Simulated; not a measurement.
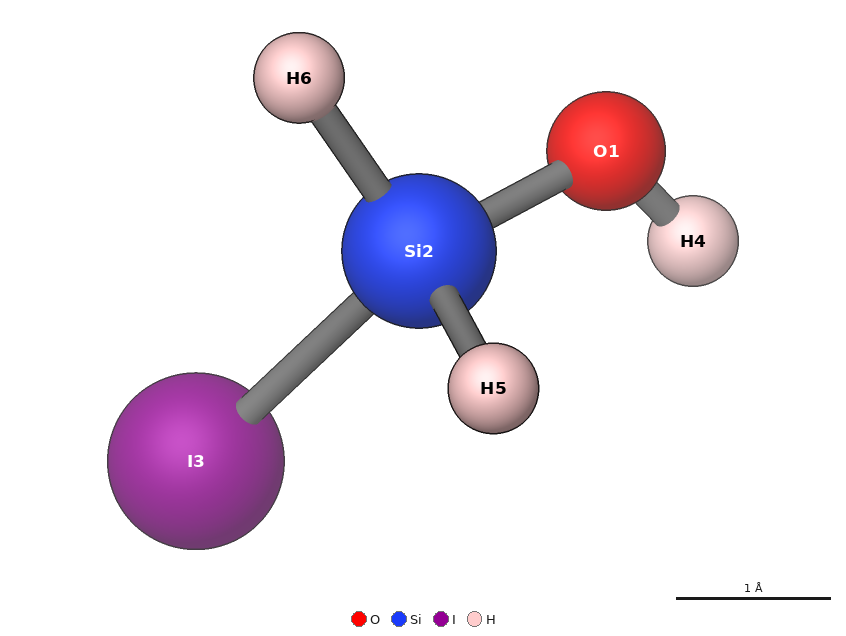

Orthographic view. Depth is shown by fading: the farther an atom, the more it takes the colour of the background. Computed geometry: PBE0-D4/def2-TZVP optimisation.

Give the distance matrix in Å.

```
atom    O1   Si2    I3    H4    H5    H6
  O1  0.00                              
 Si2  1.63  0.00                        
  I3  3.40  2.45  0.00                  
  H4  0.96  2.25  3.55  0.00            
  H5  2.59  1.48  3.19  2.93  0.00      
  H6  2.49  1.48  3.24  3.37  2.45  0.00
```

Cost: the PBE0-D4/def2-TZVP relaxation behind this (6 atoms in its input) took 1.9 min on 2 threads of AMD EPYC. The host was shared with other jobs. The program was a development build.
